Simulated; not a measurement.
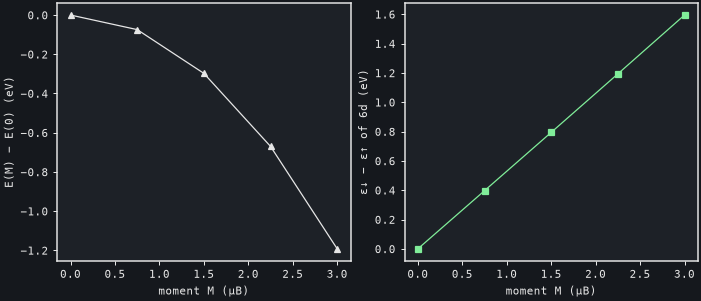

For Mt in [Rn] 5f14 6d7 7s2, the spin moment of the 6d shell is fixed at a series of values. Computed with the in-house radial solver: scalar-relativistic Kohn-Sham, PBE, spin-polarised, spherical densities, finite nucleus. The plot shows the energy and the exchange splitting.

What is the spin-polarisation energy, and which exchange integral follows?

The energy falls with the moment, to −1.19 eV at M = 3 μB, the largest moment run, in line with Hund's first rule (at fractional spins the functional's fractional-spin error adds to the fall). A fit E = −I M²/4 gives an exchange integral I of about 0.53 eV, and the exchange splitting grows nearly in proportion to M, to 1.59 eV (0.53 eV per μB).

Time and hardware: 5 timed runs behind this needed 0.4 s of wall time each, on one thread (processor not recorded).
